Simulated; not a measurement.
# BiSb (model cell, started as rocksalt type), mode at Γ of 109.3i cm⁻¹, pattern of space group no. 160: energy from the parent against largest atomic shift, fitted and tested on a withheld row

System: BiSb (model cell, started as rocksalt type), mode at Γ of 109.3i cm⁻¹, pattern of space group no. 160, 1 Bi and 1 Sb in the cell. Cell as run: a = 4.523, b = 4.523, c = 4.523 Å, angles 60.0, 60.0, 60.0°, 2 atoms. From the study “What BiSb (model cell, started as rocksalt type) distorts into”.

Method: DFT PBE, scalar-relativistic, plane waves, PAW. Settings shared by all rows: cutoff 420 eV, Methfessel-Paxton occupations, smearing width 0.15 eV. Each path keeps the symmetry of its pattern, so a lower phase may lie along a pattern not tried. Spin-orbit coupling is left out, which can matter for the heavy elements here. A phonon run warned that its eigensolver left some bands unconverged in a pass. The starting cell was built on a prototype and not taken from a measurement, so the phase need not exist.

The table, with one value held back:

```tsv
largest atomic shift (Å)	energy from the parent (meV/atom)
0	0.00
0.04	-3.30
0.08	?
0.14	-26.19
0.22	-26.98
0.32	19.15
```

Fit the rows given and predict the energy from the parent at largest atomic shift = 0.08 Å.

**Law.** Measured from the parent, where it is zero, the energy is expanded in even powers of the amplitude, as for a mode whose two signs are alike. In symbols, E = c2 u² + c4 u⁴ + c6 u⁶, with energy from the parent in meV/atom.

**Fit.** Least squares on 4 rows gives c2 = -2021.06, c4 = 38022.2 and c6 = -160733.

```tsv
largest atomic shift (Å)	computed	fit	computed − fit
0.04	-3.30	-3.137	-0.163
0.14	-26.19	-26.216	0.026
0.22	-26.98	-26.974	-0.006
0.32	19.15	19.149	0.001
```

The quadratic term is negative, so the parent is unstable along this mode; the fit's minimum lies at u = 0.184 Å, 31.1 meV/atom down.

**Prediction.** At largest atomic shift = 0.08 Å the law predicts -11.420 meV/atom. The computed value is -12.28 meV/atom, 0.860 below the prediction (7.5 % of it). The row lies between fitted rows, so this is an interpolation.

So the prediction fails: the law follows the fitted rows but not this one.

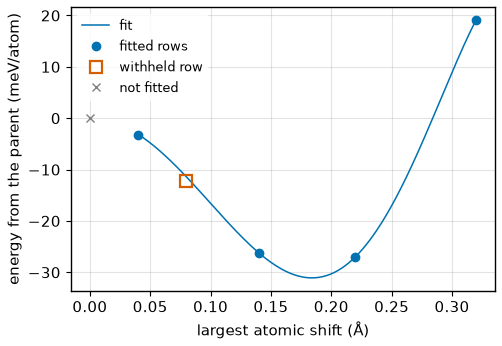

The rows, the fitted law and the withheld row.

Wall times in the study that this comes from, which may hold more runs than are used here (PBE, BiSb, 2 atoms, cutoff 420 eV), all on 4 threads of Arm Neoverse V2, shared host:

| run | k-mesh | q-mesh | runs | wall time |
| --- | --- | --- | --- | --- |
| SCF | 6×6×6 | – | 1 | 0.47 s |
| cell relaxation | 10×10×10 | – | 1 | 4.9 s |
| cell relaxation | 12×12×12 | – | 3 | 3.8 to 33 s each |
| DFPT phonons | 12×12×12 | – | 2 | 14 to 42 s each |
| DFPT phonons | 12×12×12 | 4×4×4 | 1 | 7 min |
| SCF | 12×12×12 | – | 12 | 1.1 to 4.6 s each |

[Logs are printed without paths, hosts, clocks, repeated set-up lines and the standing remarks that a program may print on its own settings, such as how far it seeks lower states.]

[Hosts, paths, dates, database ids (printed as entryN), source tags and the programs' standing remarks are cut or masked in the printed files.]
